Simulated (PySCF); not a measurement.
**C$_{4}$H$_{8}$AlClO: NMR shielding calculation**

The run: NMR shielding calculation of C$_{4}$H$_{8}$AlClO. Method and program: GIAO PBE0/pcSseg-1 NMR shielding, non-relativistic, gas phase (PySCF 2.14.0).

The geometry comes from this level: GFN2-xTB, coordinate held. Figures and captions count atoms from 1; the log counts them from 0 in places.

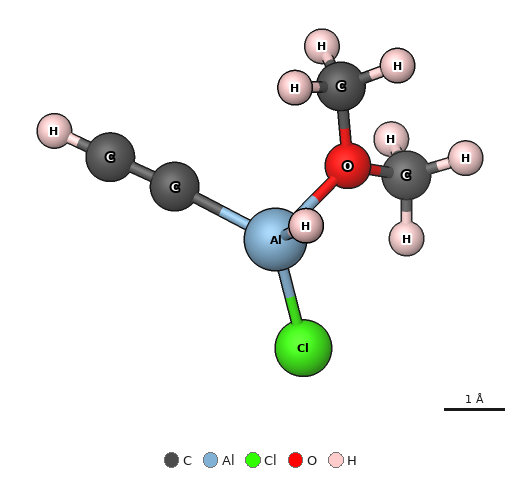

Fig. 1: The structure (ball-and-stick view, seen at a tilt). Sticks mark near contacts. Bond lengths as drawn: Al–C 1.97 Å, Al–Cl 2.05 Å, Al–H 1.55 Å, Al–O 1.93 Å, C–C 1.21 Å, C–H 1.06 to 1.09 Å and C–O 1.41 Å.

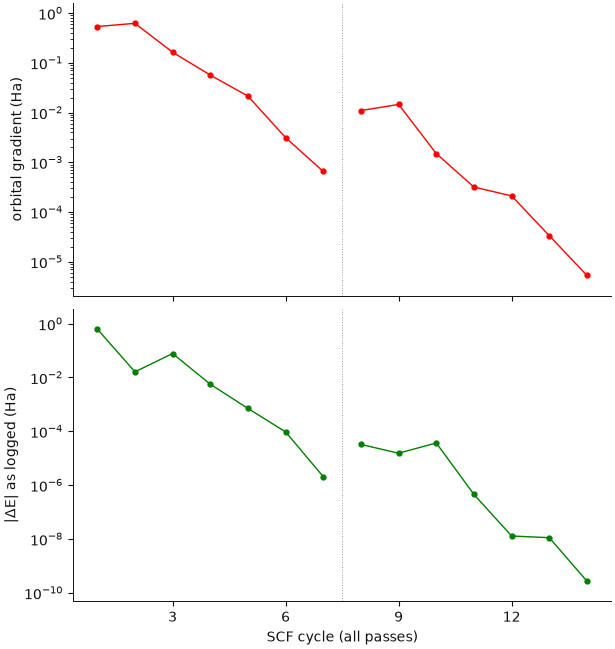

Fig. 2: Convergence of the self-consistent field: orbital gradient and size of the energy change against the SCF cycle. The dotted line marks the change from a coarse to the final integration grid. The first 7 cycles use a coarse grid, the final grid takes over at cycle 8, and the field converges after 14 cycles in all.

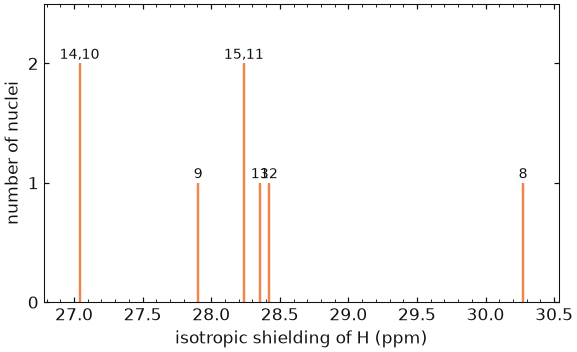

Fig. 3: Isotropic shieldings of the hydrogen nuclei in this fixed geometry, labelled by atom number; shielding grows to the right, so chemical shift grows to the left. The least shielded is H14 (27.0 ppm), the most shielded H8 (30.3 ppm).

The input and output of the run follow.

**Input**
```
{"job": {"kind": "nmr", "xc": "PBE0", "basis": "pcSseg-1", "every": 1, "pop": false}, "charge": 0, "multiplicity": 1}
C      3.113431     1.022321    -0.050777
C      2.155831     0.433055    -0.498506
Al     0.667699    -0.541849    -1.336072
Cl     0.775566    -2.578531    -1.506982
O     -0.643632    -0.257650     0.047870
C     -0.914430     1.105266     0.292357
C     -1.382696    -1.140745     0.865077
H      3.942253     1.542592     0.346090
H     -0.104804     0.188490    -2.466226
H     -0.299219     1.668114    -0.408286
H     -0.642225     1.375591     1.315708
H     -1.970369     1.328704     0.119973
H     -2.456954    -1.004174     0.708214
H     -1.096549    -2.151170     0.576681
H     -1.144255    -0.978549     1.920566
```

The first line tells a small driver script what to run in PySCF; the rest is the geometry in Å.

Launched with:
```bash
OMP_NUM_THREADS=1 python <driver script> task.json out
```

**The program's output**
```
coarse grid: 13640 points
cycle   1  E = -934.3919941167  dE =  6.338e-01  |g| = 5.355e-01  |ddm| = 3.386e+00
cycle   2  E = -934.3757771536  dE =  1.622e-02  |g| = 6.207e-01  |ddm| = 1.075e+00
cycle   3  E = -934.4535375495  dE = -7.776e-02  |g| = 1.630e-01  |ddm| = 5.286e-01
cycle   4  E = -934.4591582556  dE = -5.621e-03  |g| = 5.660e-02  |ddm| = 1.413e-01
cycle   5  E = -934.4598647841  dE = -7.065e-04  |g| = 2.141e-02  |ddm| = 4.758e-02
cycle   6  E = -934.4599597002  dE = -9.492e-05  |g| = 3.127e-03  |ddm| = 1.557e-02
cycle   7  E = -934.4599617487  dE = -2.049e-06  |g| = 6.531e-04  |ddm| = 3.178e-03
final grid: 122656 points
cycle   8  E = -934.5109704920  dE = -3.241e-05  |g| = 1.096e-02  |ddm| = 2.601e-02
cycle   9  E = -934.5109551662  dE =  1.533e-05  |g| = 1.456e-02  |ddm| = 1.353e-02
cycle  10  E = -934.5109919411  dE = -3.677e-05  |g| = 1.494e-03  |ddm| = 7.800e-03
cycle  11  E = -934.5109923889  dE = -4.478e-07  |g| = 3.178e-04  |ddm| = 1.310e-03
cycle  12  E = -934.5109924017  dE = -1.281e-08  |g| = 2.106e-04  |ddm| = 3.215e-04
cycle  13  E = -934.5109924128  dE = -1.107e-08  |g| = 3.344e-05  |ddm| = 1.509e-04
cycle  14  E = -934.5109924130  dE = -2.683e-10  |g| = 5.303e-06  |ddm| = 3.105e-05
converged SCF energy = -934.5109924130

GIAO shielding tensors (ppm)
atom      isotropic    diamagn.    paramagn.     s11        s22        s33       span
  0 C       87.147     262.022    -174.875     -3.431      0.109    264.763    268.194
  1 C       86.322     256.346    -170.024    -13.955    -13.313    286.234    300.189
  2 Al     443.901     796.458    -352.557    406.065    443.957    481.680     75.614
  3 Cl     981.013    1149.778    -168.765    897.094   1005.152   1040.794    143.700
  4 O      335.667     402.077     -66.410    301.670    333.838    371.494     69.824
  5 C      125.764     247.371    -121.608     95.069    102.926    179.297     84.229
  6 C      126.613     244.526    -117.914     94.923     99.787    185.129     90.206
  7 H       30.274      33.692      -3.418     24.649     24.860     41.313     16.664
  8 H       27.905      29.898      -1.993     24.495     25.891     33.330      8.835
  9 H       27.056      30.605      -3.549     22.355     26.720     32.092      9.737
 10 H       28.245      30.777      -2.531     24.679     25.785     34.273      9.593
 11 H       28.421      29.890      -1.469     24.651     25.654     34.959     10.308
 12 H       28.354      28.641      -0.287     24.733     25.306     35.024     10.291
 13 H       27.024      29.209      -2.184     21.044     28.285     31.744     10.700
 14 H       28.231      29.444      -1.213     24.500     25.522     34.671     10.171
```

**Results in brief**

| quantity | value |
| --- | --- |
| outcome | converged |
| total energy | −934.510992 hartree |
| HOMO | −7.63 eV |
| LUMO | 0.20 eV |
| dipole moment | 5.91 D |
| isotropic shielding, C | 86.3 to 126.6 ppm |
| isotropic shielding, Al | 443.9 ppm |
| isotropic shielding, Cl | 981.0 ppm |
| isotropic shielding, O | 335.7 ppm |
| isotropic shielding, H | 27.0 to 30.3 ppm |
| hardware | 1 CPU thread, shared host |
| wall time | 23 s |
| peak memory | 0.79 GiB |

Hardware used: one thread of Intel Xeon at 2.8 GHz. The machine was shared with other jobs.
